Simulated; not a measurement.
Geometry relaxation of Co$_{3}$N (part 1 of 2)

System: Co$_{3}$N (P6₃/mmc, 8 atoms in the cell).
Method: DFT PBE, scalar-relativistic, plane waves, PAW, spin-polarised.

The structure was made by swapping elements on the sites of another compound; it need not be a known phase. It belongs to a series of runs on one base structure; here: Ni3Sn (D0_19) type (P6_3/mmc, No. 194). Figures and captions count atoms from 1; the log counts them from 0 in places.

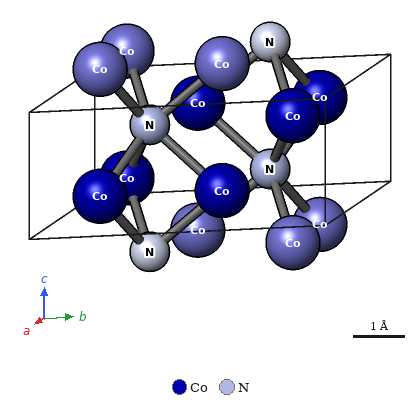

Figure 1. The input geometry (ball-and-stick view of the cell of the calculation, seen slightly off an axis; neighbours outside the cell are drawn fainter).

**The input**
```yaml
crystal:
  lattice:
    - [6.1495180464, 0.0, 0.0]
    - [-3.0747590232, 5.3256388492, 0.0]
    - [0.0, 0.0, 2.5376052079]
  atoms:
    - { symbol: Co, position: [0.804188503, 0.608377006, 0.25], spin: 1.36 }
    - { symbol: Co, position: [0.195811497, 0.804188503, 0.75], spin: 1.36 }
    - { symbol: Co, position: [0.391622994, 0.195811497, 0.25], spin: 1.36 }
    - { symbol: Co, position: [0.195811497, 0.391622994, 0.75], spin: 1.36 }
    - { symbol: Co, position: [0.804188503, 0.195811497, 0.25], spin: 1.36 }
    - { symbol: Co, position: [0.608377006, 0.804188503, 0.75], spin: 1.36 }
    - { symbol: "N", position: [0.3333333333, 0.6666666667, 0.25] }
    - { symbol: "N", position: [0.6666666667, 0.3333333333, 0.75] }
basis:
  ecutwfc: 420
kpoints:
  mp_grid: { grid: [3, 3, 6] }
hamiltonian:
  xc: pbe
scf:
  occupations: { method: gaussian, width: 0.1 }
  lower_state_search: "off"
output:
  forces: true
  stress: true
  eigenvalues: true
  populations: true
magnetization:
  spin_polarized: true
relax:
  adjacent_minimum: "off"
  f_tol: 0.04
  max_steps: 70
  cell: { stress_tol: 0.4 }
```

Machine: 1 thread of Arm Neoverse V2, 112 GiB of memory available, shared host.

Launch command:
```bash
dft run input.yaml --threads 1 --pin off --max-ram 2560MiB --backend cpu --events-out ev --progress --plain --runs-dir out
```

**The program's output**
```
Engine: dft, aarch64-unknown-linux-gnu
Pseudopotentials: kind: paw
Pseudopotential: Co, paw, valence charge 17, recommended cutoff 420 eV (normal), Co.paw
Pseudopotential: N, paw, valence charge 5, recommended cutoff 420 eV (normal), N.paw
Functional definition: PBE
  parameter kappa = 0.804
  parameter beta = 0.06672455060314922
  exchange = pbe_x(kappa = kappa, mu = beta*pi^2/3)
  correlation = pbe_c(beta = beta)
Crystal: 8 atoms, lattice volume = 83.107 Å³
Basis set: ecut = 420 eV, 1635 PW (Γ), exchange–correlation on 90×90×36 points (8 copies of the dense FFT grid, shifted against one another)
Bands: 73, of which v1, the nominal top of the filled ones, is band 56 counted from 1 (55 counted from 0)
Symmetry: 24 space group operations
Space group: P63/mmc (ITA 194), of the structure as read, at distance tolerance 4.4e-5 Å
Magnetic group: BNS 194.263 (UNI 1493), of the structure as read, at distance tolerance 4.4e-5 Å
k-points: 12 of 54
Non-local potential: Co, projectors of the file, l = 0: 3, l = 1: 2, l = 2: 3, l = 3: 1
Non-local potential: N, projectors of the file, l = 0: 2, l = 1: 2, l = 2: 1
PAW form: soft (Blöchl's): semilocal exchange-correlation on the pseudo side does not see the compensation charge
PAW one-centre angular grid: Co, 590 points (default); XC on 64 Gauss nodes
PAW one-centre angular grid: N, 110 points (default); XC on 64 Gauss nodes
Initial density: superposition of atomic densities (chi_scale 0.1, normalization cell, long waves kept (reshape's long-wave potential 0.20 eV rms))
Starting moments: Σ|m| = 8.16 μB on 6 of 8 sites
Initial wavefunctions: pseudopotential atomic-orbital guess
Functional: x = pbe(κ = 0.804, μ = 0.2195149727645171), c = pbe(β = 0.06672455060314922)
SCF iter   1: F=—  HF=-31524.323100 eV  |F-HF|=—  |Δ(HF+E_count)|=         —  Δρ=1.12e-1 (↑6.95e-2 ↓1.12e-1)  dr2=2.22e1  dr2_m=8.64e-1  M=5.298 μB ∫|m|=5.745 μB  β_m=0.30  ethr=3.10e-3  ⟨swp⟩=5.3  Hψ=5250  notcnv=0  defer=40
preconditioner: auto → Kerker (q_TF=auto, 2.867 Å⁻¹)  [metal: Δε(μ)=0.019 eV  Ē_g=8.634 eV  σ=0.100 eV  W_gap=0.11  n_scr=32 (ndim 8)  ℏωp=32.6 eV  f_vac=0.000  D(μ)=11.49/eV (n_scr^D=172)]
spin=Collinear: Kerker preconditioning applied to the charge; magnetization (m = ρ↑ − ρ↓) channel mixes plain (no charge-response kernel on spin).
SCF iter   2: F=—  HF=-31521.758106 eV  |F-HF|=—  |Δ(HF+E_count)|=    2.56e0  Δρ=2.53e-2 (↑2.52e-2 ↓2.53e-2)  dr2=1.57e0  dr2_m=9.43e-2  M=6.428 μB ∫|m|=6.700 μB  β_m=0.30  ethr=3.10e-3  ⟨swp⟩=3.8  Hψ=3632  notcnv=0  defer=172
SCF iter   3: F=—  HF=-31521.620963 eV  |F-HF|=—  |Δ(HF+E_count)|=   1.37e-1  Δρ=1.76e-2 (↑1.76e-2 ↓1.62e-2)  dr2=1.04e0  dr2_m=5.67e-2  M=6.370 μB ∫|m|=6.686 μB  β_m=0.30  ethr=1.41e-3  ⟨swp⟩=2.1  Hψ=2225  notcnv=0  defer=163
SCF iter   4: F=—  HF=-31521.442808 eV  |F-HF|=—  |Δ(HF+E_count)|=   1.78e-1  Δρ=1.29e-2 (↑7.48e-3 ↓1.29e-2)  dr2=1.09e-1  dr2_m=5.68e-2  M=6.512 μB ∫|m|=6.850 μB  β_m=1.00  ethr=9.31e-4  ⟨swp⟩=2.1  Hψ=2485  notcnv=0  defer=163
SCF iter   5: F=—  HF=-31521.447424 eV  |F-HF|=—  |Δ(HF+E_count)|=   4.62e-3  Δρ=7.34e-3 (↑3.61e-3 ↓7.34e-3)  dr2=5.10e-2  dr2_m=6.44e-3  M=6.536 μB ∫|m|=6.984 μB  β_m=1.00  ethr=9.78e-5  ⟨swp⟩=2.1  Hψ=3018  notcnv=0  defer=163
SCF iter   6: F=—  HF=-31521.448237 eV  |F-HF|=—  |Δ(HF+E_count)|=   8.12e-4  Δρ=3.23e-3 (↑2.15e-3 ↓3.23e-3)  dr2=1.01e-2  dr2_m=1.16e-3  M=6.565 μB ∫|m|=7.035 μB  β_m=1.00  ethr=4.55e-5  ⟨swp⟩=1.6  Hψ=1636  notcnv=0  defer=163
SCF iter   7: F=—  HF=-31521.457545 eV  |F-HF|=—  |Δ(HF+E_count)|=   9.31e-3  Δρ=2.24e-3 (↑2.24e-3 ↓1.37e-3)  dr2=5.43e-3  dr2_m=4.01e-4  M=6.592 μB ∫|m|=7.060 μB  β_m=0.30  ethr=9.03e-6  ⟨swp⟩=2.0  Hψ=2390  notcnv=0  defer=163
Mixer restart at iter 7: flushing history
spin-set hold released at iteration 7 (site moments contracting): the magnetisation degrees of freedom join the quasi-Newton model from the next iteration; the mixer history was flushed
SCF iter   8: F=—  HF=-31521.466045 eV  |F-HF|=—  |Δ(HF+E_count)|=   8.50e-3  Δρ=2.27e-3 (↑2.27e-3 ↓1.18e-3)  dr2=1.17e-3  dr2_m=1.94e-3  M=6.641 μB ∫|m|=7.107 μB  β_m=0.65  ethr=4.85e-6  ⟨swp⟩=1.4  Hψ=1663  notcnv=0  defer=163
SCF iter   9: F=—  HF=-31521.477423 eV  |F-HF|=—  |Δ(HF+E_count)|=   1.14e-2  Δρ=3.61e-3 (↑3.61e-3 ↓1.73e-3)  dr2=2.48e-3  dr2_m=5.02e-3  M=6.774 μB ∫|m|=7.240 μB  β_m=0.82  ethr=1.04e-6  ⟨swp⟩=2.0  Hψ=2949  notcnv=0  defer=163
SCF iter  10: F=—  HF=-31521.479894 eV  |F-HF|=—  |Δ(HF+E_count)|=   2.47e-3  Δρ=4.18e-3 (↑1.27e-3 ↓4.18e-3)  dr2=5.56e-3  dr2_m=5.07e-3  M=6.881 μB ∫|m|=7.354 μB  β_m=0.37  ethr=1.04e-6  ⟨swp⟩=2.2  Hψ=2978  notcnv=0  defer=163
SCF iter  11: F=—  HF=-31521.479650 eV  |F-HF|=—  |Δ(HF+E_count)|=   2.44e-4  Δρ=1.28e-3 (↑1.28e-3 ↓9.73e-4)  dr2=5.37e-5  dr2_m=9.34e-4  M=6.939 μB ∫|m|=7.420 μB  β_m=0.71  ethr=1.04e-6  ⟨swp⟩=2.5  Hψ=3259  notcnv=0  defer=163
SCF iter  12: F=—  HF=-31521.480253 eV  |F-HF|=—  |Δ(HF+E_count)|=   6.03e-4  Δρ=9.54e-4 (↑8.04e-4 ↓9.54e-4)  dr2=5.45e-5  dr2_m=5.63e-4  M=7.058 μB ∫|m|=7.561 μB  β_m=0.75  ethr=4.79e-8  ⟨swp⟩=3.0  Hψ=3498  notcnv=0  defer=163
SCF iter  13: F=—  HF=-31521.480452 eV  |F-HF|=—  |Δ(HF+E_count)|=   1.98e-4  Δρ=1.33e-4 (↑1.14e-4 ↓1.33e-4)  dr2=1.97e-5  dr2_m=2.84e-6  M=7.023 μB ∫|m|=7.520 μB  β_m=0.88  ethr=4.79e-8  ⟨swp⟩=2.0  Hψ=2821  notcnv=0  defer=163
SCF iter  14: F=—  HF=-31521.480450 eV  |F-HF|=—  |Δ(HF+E_count)|=   1.24e-6  Δρ=6.69e-5 (↑6.69e-5 ↓3.45e-5)  dr2=4.17e-6  dr2_m=5.93e-7  M=7.020 μB ∫|m|=7.518 μB  β_m=0.88  ethr=1.76e-8  ⟨swp⟩=2.4  Hψ=2538  notcnv=0  defer=163
SCF iter  15: F=—  HF=-31521.480450 eV  |F-HF|=—  |Δ(HF+E_count)|=   2.88e-7  Δρ=2.45e-5 (↑1.01e-5 ↓2.45e-5)  dr2=3.85e-7  dr2_m=1.96e-7  M=7.021 μB ∫|m|=7.519 μB  β_m=0.94  ethr=3.73e-9  ⟨swp⟩=2.1  Hψ=2288  notcnv=0  defer=163
SCF iter  16: F=—  HF=-31521.480450 eV  |F-HF|=—  |Δ(HF+E_count)|=   8.51e-8  Δρ=3.40e-5 (↑2.28e-5 ↓3.40e-5)  dr2=1.68e-7  dr2_m=5.98e-7  M=7.020 μB ∫|m|=7.518 μB  β_m=0.94  ethr=3.43e-10  ⟨swp⟩=2.1  Hψ=2031  notcnv=0  defer=163
SCF iter  17: F=-31521.480450 eV  HF=-31521.480450 eV  |F-HF|=6.53e-9  |Δ(HF+E_count)|=   1.11e-7  Δρ=6.71e-6 (↑6.71e-6 ↓3.87e-6)  dr2=1.50e-8  dr2_m=1.99e-8  M=7.021 μB ∫|m|=7.519 μB  ethr=8.93e-11  ⟨swp⟩=10.1  Hψ=6884  notcnv=0
SCF 1 converged in 17 iterations: F = -31521.480450 eV  dr2 = 1.50e-8
  greatest PAW one-centre occupation: 1.001 electrons in one spin orbital (limit 2), on the Co atom at site 4 (counted from 0), in its partial waves of l = 1
relax step   1: F+E_penalty+E_count = -31521.48045000 eV  Δ(F+E_penalty+E_count) = +0.000e0 eV  max|allowed force component| = 4.544e-2 eV/Å  Δτ_max = 0.0000 Å  P = -0.536 GPa  Ω = 83.107 Å³  (17 SCF iters, dr2 threshold 1.00e-7 eV, accepted)
Crystal: 8 atoms, lattice volume = 83.166 Å³
Basis set: ecut = 420 eV, 1647 PW (Γ), exchange–correlation on 90×90×36 points (8 copies of the dense FFT grid, shifted against one another)
Initial density: handed on by an earlier stage of this run
Starting moments: Σ|m| = 8.16 μB on 6 of 8 sites; this step starts from the density that it was given
Initial wavefunctions: those handed on with the density
iter 1 solved again at ethr=3.23e-7 eV; its pass at ethr=3.10e-3 eV (dr2=3.62e-4 eV) is discarded
SCF iter   1: F=—  HF=-31521.485455 eV  |F-HF|=—  |Δ(HF+E_count)|=         —  Δρ=4.93e-4 (↑4.93e-4 ↓4.32e-4)  dr2=3.92e-4  dr2_m=4.36e-5  M=7.016 μB ∫|m|=7.516 μB  β_m=0.30  ethr=3.23e-7  ⟨swp⟩=3.0  Hψ=7740  notcnv=0
preconditioner: auto → Kerker (q_TF=auto, 2.867 Å⁻¹)  [metal: Δε(μ)=0.031 eV  Ē_g=8.546 eV  σ=0.100 eV  W_gap=0.17  n_scr=32 (ndim 8)  ℏωp=32.6 eV  f_vac=0.015  D(μ)=10.31/eV (n_scr^D=134)]
spin=Collinear: Kerker preconditioning applied to the charge; magnetization (m = ρ↑ − ρ↓) channel mixes plain (no charge-response kernel on spin).
SCF iter   2: F=—  HF=-31521.485421 eV  |F-HF|=—  |Δ(HF+E_count)|=   3.35e-5  Δρ=3.04e-4 (↑2.95e-4 ↓3.04e-4)  dr2=1.14e-4  dr2_m=2.96e-5  M=7.014 μB ∫|m|=7.513 μB  β_m=0.44  ethr=3.23e-7  ⟨swp⟩=1.0  Hψ=1752  notcnv=0
SCF iter   3: F=—  HF=-31521.485418 eV  |F-HF|=—  |Δ(HF+E_count)|=   3.58e-6  Δρ=2.02e-4 (↑2.02e-4 ↓1.43e-4)  dr2=3.97e-5  dr2_m=1.13e-5  M=7.012 μB ∫|m|=7.511 μB  β_m=0.53  ethr=1.02e-7  ⟨swp⟩=1.7  Hψ=2188  notcnv=0
SCF iter   4: F=—  HF=-31521.485416 eV  |F-HF|=—  |Δ(HF+E_count)|=   1.88e-6  Δρ=1.31e-4 (↑4.83e-5 ↓1.31e-4)  dr2=9.15e-6  dr2_m=4.49e-6  M=7.008 μB ∫|m|=7.507 μB  β_m=0.68  ethr=3.54e-8  ⟨swp⟩=2.2  Hψ=2517  notcnv=0
SCF iter   5: F=—  HF=-31521.485416 eV  |F-HF|=—  |Δ(HF+E_count)|=   2.77e-7  Δρ=4.23e-5 (↑4.23e-5 ↓3.36e-5)  dr2=4.34e-7  dr2_m=8.78e-7  M=7.007 μB ∫|m|=7.505 μB  β_m=0.84  ethr=7.14e-10  ⟨swp⟩=3.2  Hψ=6494  notcnv=0
SCF iter   6: F=-31521.485416 eV  HF=-31521.485416 eV  |F-HF|=3.37e-8  |Δ(HF+E_count)|=   2.38e-7  Δρ=1.26e-5 (↑1.26e-5 ↓6.17e-6)  dr2=1.03e-7  dr2_m=3.98e-8  M=7.006 μB ∫|m|=7.504 μB  ethr=3.88e-10  ⟨swp⟩=4.5  Hψ=5479  notcnv=0
SCF 2 converged in 6 iterations: F = -31521.485416 eV  dr2 = 1.03e-7
  greatest PAW one-centre occupation: 1.001 electrons in one spin orbital (limit 2), on the Co atom at site 3 (counted from 0), in its partial waves of l = 1
relax step   2: F+E_penalty+E_count = -31521.48541588 eV  Δ(F+E_penalty+E_count) = -4.966e-3 eV  max|allowed force component| = 2.701e-2 eV/Å  Δτ_max = 0.0012 Å  P = -0.371 GPa  Ω = 83.166 Å³  energy of the carried Pulay correction = -1.387e-4 eV  (6 SCF iters, dr2 threshold 8.00e-7 eV, accepted)
Crystal: 8 atoms, lattice volume = 83.115 Å³
iter 1 solved again at ethr=3.14e-7 eV; its pass at ethr=3.10e-3 eV (dr2=3.52e-4 eV) is discarded
SCF iter   1: F=—  HF=-31521.487216 eV  |F-HF|=—  |Δ(HF+E_count)|=         —  Δρ=5.64e-4 (↑5.64e-4 ↓4.03e-4)  dr2=3.96e-4  dr2_m=5.81e-5  M=6.996 μB ∫|m|=7.494 μB  β_m=0.30  ethr=3.14e-7  ⟨swp⟩=3.0  Hψ=7749  notcnv=0
preconditioner: auto → Kerker (q_TF=auto, 2.867 Å⁻¹)  [metal: Δε(μ)=0.007 eV  Ē_g=8.556 eV  σ=0.100 eV  W_gap=0.04  n_scr=32 (ndim 8)  ℏωp=32.6 eV  f_vac=0.015  D(μ)=10.42/eV (n_scr^D=134)]
spin=Collinear: Kerker preconditioning applied to the charge; magnetization (m = ρ↑ − ρ↓) channel mixes plain (no charge-response kernel on spin).
SCF iter   2: F=—  HF=-31521.487178 eV  |F-HF|=—  |Δ(HF+E_count)|=   3.75e-5  Δρ=3.59e-4 (↑3.23e-4 ↓3.59e-4)  dr2=1.07e-4  dr2_m=5.36e-5  M=6.992 μB ∫|m|=7.490 μB  β_m=0.45  ethr=3.14e-7  ⟨swp⟩=1.0  Hψ=1753  notcnv=0
SCF iter   3: F=—  HF=-31521.487175 eV  |F-HF|=—  |Δ(HF+E_count)|=   3.01e-6  Δρ=2.58e-4 (↑2.58e-4 ↓2.27e-4)  dr2=4.28e-5  dr2_m=3.28e-5  M=6.988 μB ∫|m|=7.487 μB  β_m=0.51  ethr=9.56e-8  ⟨swp⟩=1.8  Hψ=2237  notcnv=0
SCF iter   4: F=—  HF=-31521.487179 eV  |F-HF|=—  |Δ(HF+E_count)|=   3.82e-6  Δρ=2.16e-4 (↑6.70e-5 ↓2.16e-4)  dr2=1.90e-5  dr2_m=1.31e-5  M=6.983 μB ∫|m|=7.480 μB  β_m=0.71  ethr=3.82e-8  ⟨swp⟩=2.5  Hψ=2693  notcnv=0
SCF iter   5: F=—  HF=-31521.487179 eV  |F-HF|=—  |Δ(HF+E_count)|=   2.21e-7  Δρ=5.91e-5 (↑5.91e-5 ↓3.55e-5)  dr2=1.03e-6  dr2_m=1.24e-6  M=6.978 μB ∫|m|=7.474 μB  β_m=0.85  ethr=1.70e-8  ⟨swp⟩=2.0  Hψ=2408  notcnv=0
SCF iter   6: F=-31521.487179 eV  HF=-31521.487179 eV  |F-HF|=6.07e-7  |Δ(HF+E_count)|=   5.00e-7  Δρ=2.43e-5 (↑2.43e-5 ↓1.52e-5)  dr2=7.88e-7  dr2_m=3.18e-8  M=6.977 μB ∫|m|=7.473 μB  ethr=7.14e-10  ⟨swp⟩=5.1  Hψ=6249  notcnv=0
SCF 3 converged in 6 iterations: F = -31521.487179 eV  dr2 = 7.88e-7
  greatest PAW one-centre occupation: 1.001 electrons in one spin orbital (limit 2), on the Co atom at site 5 (counted from 0), in its partial waves of l = 1
relax step   3: F+E_penalty+E_count = -31521.48717884 eV  Δ(F+E_penalty+E_count) = -1.763e-3 eV  max|allowed force component| = 6.351e-3 eV/Å  Δτ_max = 0.0009 Å  P = +0.045 GPa  Ω = 83.115 Å³  energy of the carried Pulay correction = -1.902e-5 eV  (6 SCF iters, dr2 threshold 8.00e-7 eV, accepted)
Initial wavefunctions: pseudopotential atomic-orbital guess (no wavefunctions were taken with the density)
iter 1 solved again at ethr=1.26e-7 eV; its pass at ethr=3.10e-3 eV (dr2=1.41e-4 eV) is discarded
SCF iter   1: F=—  HF=-31521.486527 eV  |F-HF|=—  |Δ(HF+E_count)|=         —  Δρ=2.71e-4 (↑2.71e-4 ↓2.06e-4)  dr2=4.69e-6  dr2_m=1.13e-6  M=6.977 μB ∫|m|=7.473 μB  β_m=0.30  ethr=1.26e-7  ⟨swp⟩=4.0  Hψ=10731  notcnv=0
preconditioner: auto → Kerker (q_TF=auto, 2.867 Å⁻¹)  [metal: Δε(μ)=0.007 eV  Ē_g=8.555 eV  σ=0.100 eV  W_gap=0.04  n_scr=32 (ndim 8)  ℏωp=32.6 eV  f_vac=0.015  D(μ)=10.54/eV (n_scr^D=146)]
spin=Collinear: Kerker preconditioning applied to the charge; magnetization (m = ρ↑ − ρ↓) channel mixes plain (no charge-response kernel on spin).
SCF iter   2: F=—  HF=-31521.486975 eV  |F-HF|=—  |Δ(HF+E_count)|=   4.48e-4  Δρ=1.91e-4 (↑1.91e-4 ↓1.46e-4)  dr2=2.21e-6  dr2_m=5.64e-7  M=6.976 μB ∫|m|=7.473 μB  β_m=0.64  ethr=4.19e-9  ⟨swp⟩=1.9  Hψ=2033  notcnv=0
SCF iter   3: F=—  HF=-31521.487412 eV  |F-HF|=—  |Δ(HF+E_count)|=   4.37e-4  Δρ=1.42e-5 (↑1.42e-5 ↓1.00e-5)  dr2=1.75e-7  dr2_m=4.73e-9  M=6.976 μB ∫|m|=7.473 μB  β_m=0.55  ethr=1.97e-9  ⟨swp⟩=1.6  Hψ=1796  notcnv=0
SCF iter   4: F=—  HF=-31521.487414 eV  |F-HF|=—  |Δ(HF+E_count)|=   2.18e-6  Δρ=7.61e-6 (↑2.40e-6 ↓7.61e-6)  dr2=3.88e-8  dr2_m=8.15e-9  M=6.976 μB ∫|m|=7.472 μB  β_m=0.75  ethr=1.57e-10  ⟨swp⟩=2.1  Hψ=2502  notcnv=0
SCF iter   5: F=—  HF=-31521.487414 eV  |F-HF|=—  |Δ(HF+E_count)|=   1.19e-8  Δρ=3.68e-6 (↑1.04e-6 ↓3.68e-6)  dr2=6.50e-9  dr2_m=2.97e-9  M=6.976 μB ∫|m|=7.472 μB  β_m=0.88  ethr=3.47e-11  ⟨swp⟩=1.7  Hψ=2169  notcnv=0
SCF iter   6: F=-31521.487414 eV  HF=-31521.487414 eV  |F-HF|=2.11e-9  |Δ(HF+E_count)|=  9.53e-10  Δρ=1.78e-6 (↑1.78e-6 ↓7.42e-7)  dr2=2.89e-9  dr2_m=2.40e-10  M=6.976 μB ∫|m|=7.472 μB  ethr=4.57e-12  ⟨swp⟩=4.8  Hψ=5412  notcnv=0
SCF 4 converged in 6 iterations: F = -31521.487414 eV  dr2 = 2.89e-9
relax step   4: F+E_penalty+E_count = -31521.48741424 eV  Δ(F+E_penalty+E_count) = -2.354e-4 eV  max|allowed force component| = 6.140e-3 eV/Å  Δτ_max = 0.0000 Å  P = +0.048 GPa  Ω = 83.115 Å³  stress off target by 5.93e-2 GPa  SCF on the basis re-selected at this cell (its energy is not comparable with the rows above)  (6 SCF iters)
```

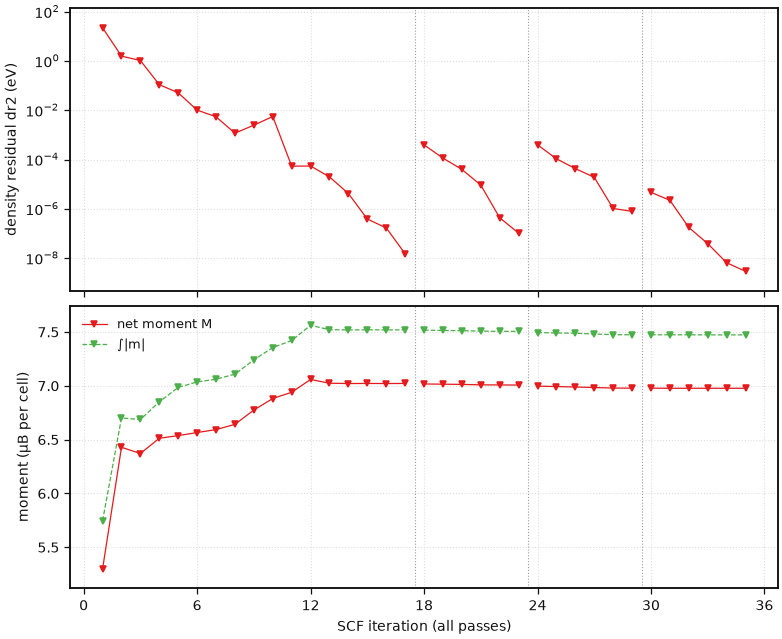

Figure 2. Convergence of the self-consistent field: density residual dr2 and magnetic moment against the SCF iteration. The dotted lines part the SCF passes of the relaxation: geometry steps, rejected trials and re-solves on a re-selected basis. The passes take 17, 6, 6 and 6 iterations. The net moment goes from 5.3 to 7.0 μB per cell.

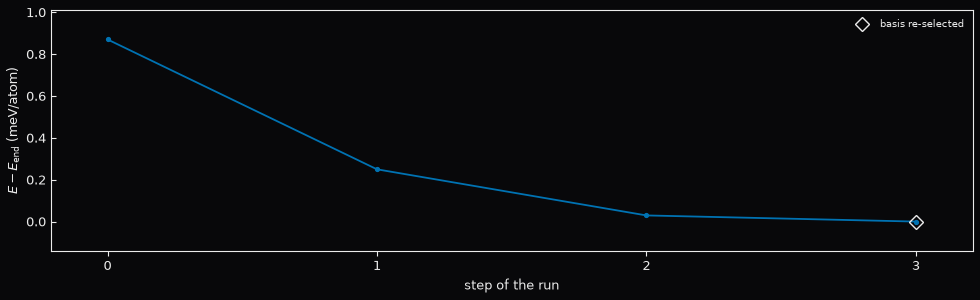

Figure 3. Progress of the relaxation, step by step (the first geometry is step 0 here and step 1 in the log).

Timing: the PBE cell relaxation behind this (8 atoms in its input) took 48 s of wall time on one thread of Arm Neoverse V2. The machine was shared, and the program was a development build.
